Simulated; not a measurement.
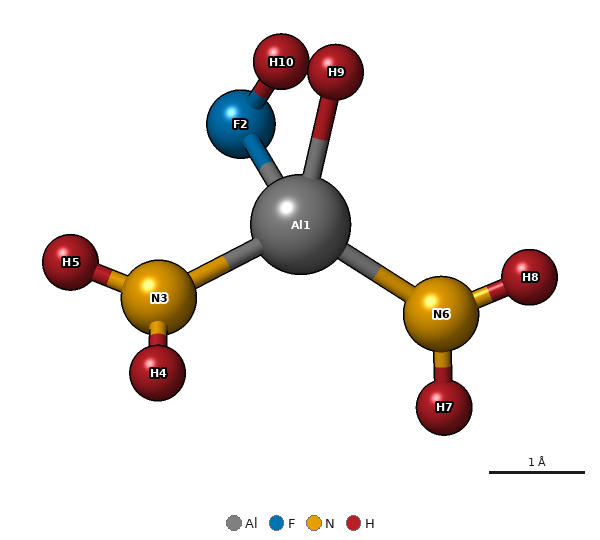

The input geometry (ball-and-stick view, seen at a tilt; atoms are numbered from 1 in the order of the input). Sticks mark near contacts. Bond lengths as drawn: Al–F 2.00 Å, Al–H 1.68 Å, Al–N 1.78 Å, F–H 1.02 Å and H–N 1.01 Å.

# Molecular dynamics of AlN2H6F (part 1 of 3)

The run: molecular dynamics of AlN2H6F. Method and program: RKS B3LYP-D4/6-31G*.

It belongs to a series of runs on one base structure; here: dynamics from the highest image of the converged band. Figures and captions count atoms from 1; the log counts them from 0 in places.

### Input file
```yaml
crystal:
  periodic: [false, false, false]
  atoms:
    - { symbol: Al, position_ang: [0.006813, 0.514341, -0.243037] }
    - { symbol: F, position_ang: [0.189605, 0.359599, 1.741081] }
    - { symbol: "N", position_ang: [1.56148, -0.126944, -0.833019] }
    - { symbol: H, position_ang: [1.717858, -0.425898, -1.786673] }
    - { symbol: H, position_ang: [2.43788, -0.096735, -0.328844] }
    - { symbol: "N", position_ang: [-1.540974, -0.059762, -0.907184] }
    - { symbol: H, position_ang: [-1.6978, -0.968408, -1.323323] }
    - { symbol: H, position_ang: [-2.397823, 0.477908, -0.896386] }
    - { symbol: H, position_ang: [-0.151829, 2.066491, 0.381732] }
    - { symbol: H, position_ang: [0.02059, 1.342408, 1.536853] }
basis:
  gaussian: { orbitals: "6-31G*" }
hamiltonian:
  xc: b3lyp
  dispersion: d4
md:
  timestep: 0.5
  n_steps: 200
  ensemble: nve
  temperature: 100.0
  initial_velocities: maxwell_boltzmann
  seed: 2904
```

Run on 1 thread of Intel Xeon (Granite Rapids), 32 GiB of memory available, shared host.

Command:
```bash
dft run input.yaml --threads 1 --pin off --max-ram 2048MiB --backend cpu --events-out ev --progress --plain --runs-dir out
```

### Log
```
Engine: dft, x86_64-unknown-linux-gnu
Functional definition: B3LYP
  parameter a0 = 0.2
  parameter ax = 0.72
  parameter ac = 0.81
  exchange = (1 - a0 - ax)*slater_x + ax*b88_x + a0*exact_x
  correlation = (1 - ac)*vwn_rpa_c + ac*lyp_c
828 factors; integrals over basis functions are off by at most 4.0e-4 eV
mean field evaluation 1: about -12379.5237 eV, gradient 8.4e1 eV
mean field evaluation 2: about -12355.5844 eV, gradient 1.3e2 eV
mean field evaluation 4: about -12393.0942 eV, gradient 6.5e0 eV
mean field evaluation 8: about -12393.1673 eV, gradient 8.5e-2 eV
mean field -12393.16729525 eV, -455.4404977100 hartree, gradient 6.3e-5 eV, S^2 0.000000; 0 other end points of the search recorded, 0 dependent functions left out
the calculation of the forces begins
reference -12393.16755144 eV, -455.4405071247 hartree; 21, 21 occupied and 55, 55 virtual orbitals, 828 factors
md step     0: t =     0.00 fs  T =   100.0 K  F+E_penalty+E_count = -12393.40588498 eV  E_kin = 0.103408 eV  conserved = -12393.30247698 eV  (24 SCF iters)
these checks for a lower state are left out or cut short: starts, cluster_reference, orbital_swaps, neighbouring_geometries, increment
828 factors; integrals over basis functions are off by at most 4.0e-4 eV
mean field evaluation 16: about -12393.1519 eV, gradient 1.3e-3 eV
mean field -12393.16403531 eV, -455.4403779093 hartree, gradient 6.9e-5 eV, S^2 0.000000; 0 other end points of the search recorded, 0 dependent functions left out
the calculation of the forces begins
reference -12393.16429157 eV, -455.4403873266 hartree; 21, 21 occupied and 55, 55 virtual orbitals, 828 factors
md step     1: t =     0.50 fs  T =    96.9 K  F+E_penalty+E_count = -12393.40255724 eV  E_kin = 0.100185 eV  conserved = -12393.30237189 eV  (25 SCF iters)
[... from here on the SCF iterations and repeated set-up lines of each step are left out, up to the last step ...]
md step     2: t =     1.00 fs  T =    88.8 K  F+E_penalty+E_count = -12393.39401118 eV  E_kin = 0.091852 eV  conserved = -12393.30215962 eV  (26 SCF iters)
md step     3: t =     1.50 fs  T =    78.9 K  F+E_penalty+E_count = -12393.38349741 eV  E_kin = 0.081566 eV  conserved = -12393.30193182 eV  (25 SCF iters)
md step     4: t =     2.00 fs  T =    70.4 K  F+E_penalty+E_count = -12393.37456963 eV  E_kin = 0.072803 eV  conserved = -12393.30176682 eV  (26 SCF iters)
md step     5: t =     2.50 fs  T =    65.9 K  F+E_penalty+E_count = -12393.36983000 eV  E_kin = 0.068118 eV  conserved = -12393.30171230 eV  (22 SCF iters)
md step     6: t =     3.00 fs  T =    66.1 K  F+E_penalty+E_count = -12393.37014485 eV  E_kin = 0.068363 eV  conserved = -12393.30178163 eV  (23 SCF iters)
md step     7: t =     3.50 fs  T =    70.1 K  F+E_penalty+E_count = -12393.37442345 eV  E_kin = 0.072470 eV  conserved = -12393.30195327 eV  (26 SCF iters)
md step     8: t =     4.00 fs  T =    75.2 K  F+E_penalty+E_count = -12393.37997485 eV  E_kin = 0.077803 eV  conserved = -12393.30217187 eV  (25 SCF iters)
md step     9: t =     4.50 fs  T =    78.4 K  F+E_penalty+E_count = -12393.38341374 eV  E_kin = 0.081059 eV  conserved = -12393.30235426 eV  (25 SCF iters)
md step    10: t =     5.00 fs  T =    76.9 K  F+E_penalty+E_count = -12393.38198343 eV  E_kin = 0.079572 eV  conserved = -12393.30241127 eV  (25 SCF iters)
md step    11: t =     5.50 fs  T =    70.2 K  F+E_penalty+E_count = -12393.37492738 eV  E_kin = 0.072638 eV  conserved = -12393.30228974 eV  (26 SCF iters)
md step    12: t =     6.00 fs  T =    60.2 K  F+E_penalty+E_count = -12393.36425146 eV  E_kin = 0.062231 eV  conserved = -12393.30202057 eV  (26 SCF iters)
md step    13: t =     6.50 fs  T =    50.7 K  F+E_penalty+E_count = -12393.35417474 eV  E_kin = 0.052442 eV  conserved = -12393.30173230 eV  (26 SCF iters)
md step    14: t =     7.00 fs  T =    46.0 K  F+E_penalty+E_count = -12393.34913574 eV  E_kin = 0.047546 eV  conserved = -12393.30158932 eV  (22 SCF iters)
md step    15: t =     7.50 fs  T =    48.0 K  F+E_penalty+E_count = -12393.35131789 eV  E_kin = 0.049638 eV  conserved = -12393.30167952 eV  (23 SCF iters)
md step    16: t =     8.00 fs  T =    55.5 K  F+E_penalty+E_count = -12393.35934334 eV  E_kin = 0.057397 eV  conserved = -12393.30194653 eV  (22 SCF iters)
md step    17: t =     8.50 fs  T =    64.7 K  F+E_penalty+E_count = -12393.36910718 eV  E_kin = 0.066873 eV  conserved = -12393.30223456 eV  (26 SCF iters)
md step    18: t =     9.00 fs  T =    71.3 K  F+E_penalty+E_count = -12393.37611201 eV  E_kin = 0.073713 eV  conserved = -12393.30239936 eV  (25 SCF iters)
md step    19: t =     9.50 fs  T =    72.8 K  F+E_penalty+E_count = -12393.37768672 eV  E_kin = 0.075301 eV  conserved = -12393.30238553 eV  (24 SCF iters)
md step    20: t =    10.00 fs  T =    69.3 K  F+E_penalty+E_count = -12393.37390543 eV  E_kin = 0.071677 eV  conserved = -12393.30222848 eV  (26 SCF iters)
md step    21: t =    10.50 fs  T =    63.0 K  F+E_penalty+E_count = -12393.36711146 eV  E_kin = 0.065101 eV  conserved = -12393.30201070 eV  (26 SCF iters)
md step    22: t =    11.00 fs  T =    56.9 K  F+E_penalty+E_count = -12393.36066300 eV  E_kin = 0.058845 eV  conserved = -12393.30181758 eV  (22 SCF iters)
md step    23: t =    11.50 fs  T =    54.0 K  F+E_penalty+E_count = -12393.35758292 eV  E_kin = 0.055871 eV  conserved = -12393.30171179 eV  (23 SCF iters)
md step    24: t =    12.00 fs  T =    55.9 K  F+E_penalty+E_count = -12393.35954008 eV  E_kin = 0.057816 eV  conserved = -12393.30172454 eV  (23 SCF iters)
md step    25: t =    12.50 fs  T =    62.4 K  F+E_penalty+E_count = -12393.36633783 eV  E_kin = 0.064485 eV  conserved = -12393.30185284 eV  (23 SCF iters)
md step    26: t =    13.00 fs  T =    71.5 K  F+E_penalty+E_count = -12393.37596244 eV  E_kin = 0.073903 eV  conserved = -12393.30205968 eV  (22 SCF iters)
md step    27: t =    13.50 fs  T =    80.2 K  F+E_penalty+E_count = -12393.38519420 eV  E_kin = 0.082918 eV  conserved = -12393.30227588 eV  (26 SCF iters)
md step    28: t =    14.00 fs  T =    85.4 K  F+E_penalty+E_count = -12393.39072527 eV  E_kin = 0.088313 eV  conserved = -12393.30241215 eV  (26 SCF iters)
md step    29: t =    14.50 fs  T =    85.3 K  F+E_penalty+E_count = -12393.39055865 eV  E_kin = 0.088168 eV  conserved = -12393.30239052 eV  (26 SCF iters)
md step    30: t =    15.00 fs  T =    80.3 K  F+E_penalty+E_count = -12393.38517838 eV  E_kin = 0.082986 eV  conserved = -12393.30219247 eV  (26 SCF iters)
md step    31: t =    15.50 fs  T =    73.4 K  F+E_penalty+E_count = -12393.37776320 eV  E_kin = 0.075867 eV  conserved = -12393.30189596 eV  (25 SCF iters)
md step    32: t =    16.00 fs  T =    68.9 K  F+E_penalty+E_count = -12393.37293469 eV  E_kin = 0.071280 eV  conserved = -12393.30165469 eV  (23 SCF iters)
md step    33: t =    16.50 fs  T =    70.4 K  F+E_penalty+E_count = -12393.37440582 eV  E_kin = 0.072799 eV  conserved = -12393.30160726 eV  (22 SCF iters)
md step    34: t =    17.00 fs  T =    78.5 K  F+E_penalty+E_count = -12393.38290806 eV  E_kin = 0.081132 eV  conserved = -12393.30177565 eV  (22 SCF iters)
md step    35: t =    17.50 fs  T =    90.7 K  F+E_penalty+E_count = -12393.39586199 eV  E_kin = 0.093812 eV  conserved = -12393.30204978 eV  (26 SCF iters)
md step    36: t =    18.00 fs  T =   103.2 K  F+E_penalty+E_count = -12393.40901554 eV  E_kin = 0.106744 eV  conserved = -12393.30227172 eV  (26 SCF iters)
md step    37: t =    18.50 fs  T =   112.7 K  F+E_penalty+E_count = -12393.41883894 eV  E_kin = 0.116502 eV  conserved = -12393.30233649 eV  (26 SCF iters)
md step    38: t =    19.00 fs  T =   117.9 K  F+E_penalty+E_count = -12393.42417893 eV  E_kin = 0.121946 eV  conserved = -12393.30223254 eV  (25 SCF iters)
md step    39: t =    19.50 fs  T =   120.4 K  F+E_penalty+E_count = -12393.42651359 eV  E_kin = 0.124495 eV  conserved = -12393.30201855 eV  (25 SCF iters)
md step    40: t =    20.00 fs  T =   123.1 K  F+E_penalty+E_count = -12393.42909535 eV  E_kin = 0.127316 eV  conserved = -12393.30177930 eV  (26 SCF iters)
md step    41: t =    20.50 fs  T =   129.6 K  F+E_penalty+E_count = -12393.43564209 eV  E_kin = 0.134052 eV  conserved = -12393.30159043 eV  (26 SCF iters)
md step    42: t =    21.00 fs  T =   142.8 K  F+E_penalty+E_count = -12393.44912666 eV  E_kin = 0.147624 eV  conserved = -12393.30150280 eV  (25 SCF iters)
md step    43: t =    21.50 fs  T =   163.8 K  F+E_penalty+E_count = -12393.47095135 eV  E_kin = 0.169414 eV  conserved = -12393.30153721 eV  (24 SCF iters)
md step    44: t =    22.00 fs  T =   192.4 K  F+E_penalty+E_count = -12393.50061532 eV  E_kin = 0.198932 eV  conserved = -12393.30168336 eV  (25 SCF iters)
md step    45: t =    22.50 fs  T =   226.3 K  F+E_penalty+E_count = -12393.53589910 eV  E_kin = 0.233994 eV  conserved = -12393.30190554 eV  (24 SCF iters, 3 dispersion substeps)
md step    46: t =    23.00 fs  T =   262.5 K  F+E_penalty+E_count = -12393.57353547 eV  E_kin = 0.271400 eV  conserved = -12393.30213583 eV  (24 SCF iters, 3 dispersion substeps)
md step    47: t =    23.50 fs  T =   297.8 K  F+E_penalty+E_count = -12393.61026927 eV  E_kin = 0.307973 eV  conserved = -12393.30229624 eV  (25 SCF iters, 3 dispersion substeps)
md step    48: t =    24.00 fs  T =   330.5 K  F+E_penalty+E_count = -12393.64407421 eV  E_kin = 0.341747 eV  conserved = -12393.30232744 eV  (25 SCF iters, 3 dispersion substeps)
md step    49: t =    24.50 fs  T =   360.6 K  F+E_penalty+E_count = -12393.67507085 eV  E_kin = 0.372848 eV  conserved = -12393.30222309 eV  (24 SCF iters, 3 dispersion substeps)
md step    50: t =    25.00 fs  T =   390.3 K  F+E_penalty+E_count = -12393.70560648 eV  E_kin = 0.403569 eV  conserved = -12393.30203780 eV  (24 SCF iters, 3 dispersion substeps)
md step    51: t =    25.50 fs  T =   423.1 K  F+E_penalty+E_count = -12393.73936264 eV  E_kin = 0.437512 eV  conserved = -12393.30185022 eV  (24 SCF iters, 3 dispersion substeps)
md step    52: t =    26.00 fs  T =   462.5 K  F+E_penalty+E_count = -12393.78002933 eV  E_kin = 0.478308 eV  conserved = -12393.30172119 eV  (25 SCF iters, 3 dispersion substeps)
md step    53: t =    26.50 fs  T =   511.1 K  F+E_penalty+E_count = -12393.83018850 eV  E_kin = 0.528489 eV  conserved = -12393.30169921 eV  (25 SCF iters, 3 dispersion substeps)
md step    54: t =    27.00 fs  T =   569.2 K  F+E_penalty+E_count = -12393.89039985 eV  E_kin = 0.588552 eV  conserved = -12393.30184795 eV  (24 SCF iters, 3 dispersion substeps)
md step    55: t =    27.50 fs  T =   634.5 K  F+E_penalty+E_count = -12393.95827008 eV  E_kin = 0.656082 eV  conserved = -12393.30218810 eV  (25 SCF iters, 3 dispersion substeps)
md step    56: t =    28.00 fs  T =   701.8 K  F+E_penalty+E_count = -12394.02835423 eV  E_kin = 0.725754 eV  conserved = -12393.30259999 eV  (25 SCF iters, 3 dispersion substeps)
md step    57: t =    28.50 fs  T =   765.2 K  F+E_penalty+E_count = -12394.09410819 eV  E_kin = 0.791242 eV  conserved = -12393.30286597 eV  (24 SCF iters, 3 dispersion substeps)
md step    58: t =    29.00 fs  T =   820.4 K  F+E_penalty+E_count = -12394.15119456 eV  E_kin = 0.848353 eV  conserved = -12393.30284188 eV  (25 SCF iters, 3 dispersion substeps)
md step    59: t =    29.50 fs  T =   867.6 K  F+E_penalty+E_count = -12394.19970401 eV  E_kin = 0.897145 eV  conserved = -12393.30255892 eV  (25 SCF iters, 3 dispersion substeps)
md step    60: t =    30.00 fs  T =   910.6 K  F+E_penalty+E_count = -12394.24378487 eV  E_kin = 0.941611 eV  conserved = -12393.30217391 eV  (26 SCF iters, 3 dispersion substeps)
md step    61: t =    30.50 fs  T =   954.9 K  F+E_penalty+E_count = -12394.28928373 eV  E_kin = 0.987418 eV  conserved = -12393.30186610 eV  (25 SCF iters, 3 dispersion substeps)
md step    62: t =    31.00 fs  T =  1004.9 K  F+E_penalty+E_count = -12394.34091670 eV  E_kin = 1.039150 eV  conserved = -12393.30176659 eV  (25 SCF iters, 3 dispersion substeps)
md step    63: t =    31.50 fs  T =  1062.1 K  F+E_penalty+E_count = -12394.40017849 eV  E_kin = 1.098245 eV  conserved = -12393.30193323 eV  (25 SCF iters, 3 dispersion substeps)
md step    64: t =    32.00 fs  T =  1123.9 K  F+E_penalty+E_count = -12394.46449953 eV  E_kin = 1.162152 eV  conserved = -12393.30234760 eV  (24 SCF iters, 3 dispersion substeps)
md step    65: t =    32.50 fs  T =  1184.4 K  F+E_penalty+E_count = -12394.52762299 eV  E_kin = 1.224719 eV  conserved = -12393.30290410 eV  (25 SCF iters, 3 dispersion substeps)
md step    66: t =    33.00 fs  T =  1235.8 K  F+E_penalty+E_count = -12394.58131058 eV  E_kin = 1.277921 eV  conserved = -12393.30338914 eV  (24 SCF iters, 3 dispersion substeps)
md step    67: t =    33.50 fs  T =  1271.9 K  F+E_penalty+E_count = -12394.61870932 eV  E_kin = 1.315198 eV  conserved = -12393.30351107 eV  (24 SCF iters, 3 dispersion substeps)
md step    68: t =    34.00 fs  T =  1291.7 K  F+E_penalty+E_count = -12394.63875190 eV  E_kin = 1.335685 eV  conserved = -12393.30306722 eV  (24 SCF iters, 3 dispersion substeps)
md step    69: t =    34.50 fs  T =  1302.3 K  F+E_penalty+E_count = -12394.64886521 eV  E_kin = 1.346635 eV  conserved = -12393.30222978 eV  (24 SCF iters, 3 dispersion substeps)
md step    70: t =    35.00 fs  T =  1315.5 K  F+E_penalty+E_count = -12394.66193314 eV  E_kin = 1.360304 eV  conserved = -12393.30162894 eV  (24 SCF iters, 3 dispersion substeps)
md step    71: t =    35.50 fs  T =  1339.4 K  F+E_penalty+E_count = -12394.68688901 eV  E_kin = 1.385043 eV  conserved = -12393.30184571 eV  (25 SCF iters, 3 dispersion substeps)
md step    72: t =    36.00 fs  T =  1371.0 K  F+E_penalty+E_count = -12394.72045217 eV  E_kin = 1.417710 eV  conserved = -12393.30274191 eV  (25 SCF iters, 3 dispersion substeps)
md step    73: t =    36.50 fs  T =  1397.9 K  F+E_penalty+E_count = -12394.74917931 eV  E_kin = 1.445584 eV  conserved = -12393.30359554 eV  (24 SCF iters, 3 dispersion substeps)
md step    74: t =    37.00 fs  T =  1408.1 K  F+E_penalty+E_count = -12394.75993371 eV  E_kin = 1.456073 eV  conserved = -12393.30386055 eV  (24 SCF iters, 3 dispersion substeps)
md step    75: t =    37.50 fs  T =  1397.1 K  F+E_penalty+E_count = -12394.74824775 eV  E_kin = 1.444725 eV  conserved = -12393.30352247 eV  (24 SCF iters, 3 dispersion substeps)
md step    76: t =    38.00 fs  T =  1369.5 K  F+E_penalty+E_count = -12394.71900881 eV  E_kin = 1.416124 eV  conserved = -12393.30288481 eV  (25 SCF iters, 3 dispersion substeps)
md step    77: t =    38.50 fs  T =  1334.3 K  F+E_penalty+E_count = -12394.68201569 eV  E_kin = 1.379745 eV  conserved = -12393.30227059 eV  (25 SCF iters, 3 dispersion substeps)
md step    78: t =    39.00 fs  T =  1300.7 K  F+E_penalty+E_count = -12394.64688719 eV  E_kin = 1.344996 eV  conserved = -12393.30189088 eV  (24 SCF iters, 3 dispersion substeps)
md step    79: t =    39.50 fs  T =  1274.4 K  F+E_penalty+E_count = -12394.61967090 eV  E_kin = 1.317827 eV  conserved = -12393.30184370 eV  (24 SCF iters, 3 dispersion substeps)
md step    80: t =    40.00 fs  T =  1256.3 K  F+E_penalty+E_count = -12394.60126866 eV  E_kin = 1.299139 eV  conserved = -12393.30213008 eV  (25 SCF iters, 3 dispersion substeps)
md step    81: t =    40.50 fs  T =  1242.4 K  F+E_penalty+E_count = -12394.58738944 eV  E_kin = 1.284769 eV  conserved = -12393.30262079 eV  (24 SCF iters, 3 dispersion substeps)
md step    82: t =    41.00 fs  T =  1225.9 K  F+E_penalty+E_count = -12394.57066191 eV  E_kin = 1.267635 eV  conserved = -12393.30302692 eV  (25 SCF iters, 3 dispersion substeps)
md step    83: t =    41.50 fs  T =  1201.3 K  F+E_penalty+E_count = -12394.54523701 eV  E_kin = 1.242235 eV  conserved = -12393.30300165 eV  (24 SCF iters, 3 dispersion substeps)
md step    84: t =    42.00 fs  T =  1169.7 K  F+E_penalty+E_count = -12394.51197861 eV  E_kin = 1.209550 eV  conserved = -12393.30242816 eV  (25 SCF iters, 3 dispersion substeps)
md step    85: t =    42.50 fs  T =  1139.3 K  F+E_penalty+E_count = -12394.47983019 eV  E_kin = 1.178144 eV  conserved = -12393.30168649 eV  (24 SCF iters, 3 dispersion substeps)
md step    86: t =    43.00 fs  T =  1120.4 K  F+E_penalty+E_count = -12394.45997904 eV  E_kin = 1.158590 eV  conserved = -12393.30138903 eV  (24 SCF iters, 3 dispersion substeps)
md step    87: t =    43.50 fs  T =  1117.3 K  F+E_penalty+E_count = -12394.45704378 eV  E_kin = 1.155359 eV  conserved = -12393.30168465 eV  (24 SCF iters, 3 dispersion substeps)
md step    88: t =    44.00 fs  T =  1126.3 K  F+E_penalty+E_count = -12394.46686005 eV  E_kin = 1.164726 eV  conserved = -12393.30213453 eV  (24 SCF iters, 3 dispersion substeps)
md step    89: t =    44.50 fs  T =  1141.4 K  F+E_penalty+E_count = -12394.48259346 eV  E_kin = 1.180267 eV  conserved = -12393.30232621 eV  (24 SCF iters, 3 dispersion substeps)
md step    90: t =    45.00 fs  T =  1159.2 K  F+E_penalty+E_count = -12394.50092091 eV  E_kin = 1.198679 eV  conserved = -12393.30224211 eV  (24 SCF iters, 3 dispersion substeps)
md step    91: t =    45.50 fs  T =  1180.4 K  F+E_penalty+E_count = -12394.52273117 eV  E_kin = 1.220656 eV  conserved = -12393.30207532 eV  (25 SCF iters, 3 dispersion substeps)
md step    92: t =    46.00 fs  T =  1207.3 K  F+E_penalty+E_count = -12394.55041302 eV  E_kin = 1.248435 eV  conserved = -12393.30197774 eV  (24 SCF iters, 3 dispersion substeps)
md step    93: t =    46.50 fs  T =  1241.1 K  F+E_penalty+E_count = -12394.58539518 eV  E_kin = 1.283387 eV  conserved = -12393.30200865 eV  (24 SCF iters, 3 dispersion substeps)
md step    94: t =    47.00 fs  T =  1281.2 K  F+E_penalty+E_count = -12394.62709456 eV  E_kin = 1.324909 eV  conserved = -12393.30218562 eV  (24 SCF iters, 3 dispersion substeps)
md step    95: t =    47.50 fs  T =  1325.0 K  F+E_penalty+E_count = -12394.67263846 eV  E_kin = 1.370130 eV  conserved = -12393.30250803 eV  (24 SCF iters, 3 dispersion substeps)
md step    96: t =    48.00 fs  T =  1367.4 K  F+E_penalty+E_count = -12394.71693276 eV  E_kin = 1.414026 eV  conserved = -12393.30290636 eV  (25 SCF iters, 3 dispersion substeps)
md step    97: t =    48.50 fs  T =  1402.9 K  F+E_penalty+E_count = -12394.75387158 eV  E_kin = 1.450686 eV  conserved = -12393.30318515 eV  (25 SCF iters, 3 dispersion substeps)
md step    98: t =    49.00 fs  T =  1427.7 K  F+E_penalty+E_count = -12394.77946476 eV  E_kin = 1.476380 eV  conserved = -12393.30308489 eV  (24 SCF iters, 3 dispersion substeps)
md step    99: t =    49.50 fs  T =  1443.9 K  F+E_penalty+E_count = -12394.79562033 eV  E_kin = 1.493076 eV  conserved = -12393.30254482 eV  (24 SCF iters, 3 dispersion substeps)
md step   100: t =    50.00 fs  T =  1458.9 K  F+E_penalty+E_count = -12394.81058802 eV  E_kin = 1.508615 eV  conserved = -12393.30197252 eV  (24 SCF iters, 3 dispersion substeps)
md step   101: t =    50.50 fs  T =  1480.2 K  F+E_penalty+E_count = -12394.83263836 eV  E_kin = 1.530639 eV  conserved = -12393.30199903 eV  (25 SCF iters, 3 dispersion substeps)
md step   102: t =    51.00 fs  T =  1507.0 K  F+E_penalty+E_count = -12394.86104275 eV  E_kin = 1.558313 eV  conserved = -12393.30272982 eV  (24 SCF iters, 3 dispersion substeps)
md step   103: t =    51.50 fs  T =  1529.1 K  F+E_penalty+E_count = -12394.88471518 eV  E_kin = 1.581173 eV  conserved = -12393.30354170 eV  (25 SCF iters, 3 dispersion substeps)
md step   104: t =    52.00 fs  T =  1535.1 K  F+E_penalty+E_count = -12394.89117447 eV  E_kin = 1.587392 eV  conserved = -12393.30378233 eV  (24 SCF iters, 3 dispersion substeps)
```

Timing: the B3LYP-D4/6-31G* dynamics run behind this (10 atoms in its input) took 5 min of wall time on one thread of Intel Xeon 6975P-C (Granite Rapids). The machine was shared with other jobs. The program was a development build.
